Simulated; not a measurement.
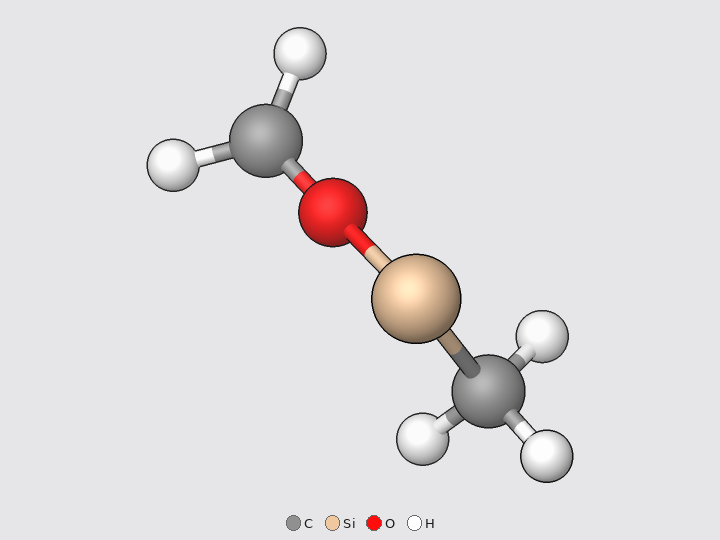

The species has charge +1 and is a spin singlet. Computed geometry: PBE0-D4/def2-TZVP optimisation. No frequency run is at hand to confirm it as a minimum. Level of theory: RKS PBE0-D4/def2-TZVPP.

What does the calculation give?

The species is C2H5OSi(+).
- HOMO energy (Kohn–Sham orbital): −12.21 eV
- LUMO energy (Kohn–Sham orbital): −8.19 eV
- HOMO–LUMO gap: 4.02 eV
- dispersion correction: −11.2 kJ/mol

The PBE0-D4/def2-TZVPP run behind this (9 atoms in its input) needed 3.1 s of wall time on 2 threads of Arm Neoverse V1. The host was shared with other jobs. The program was a development build.
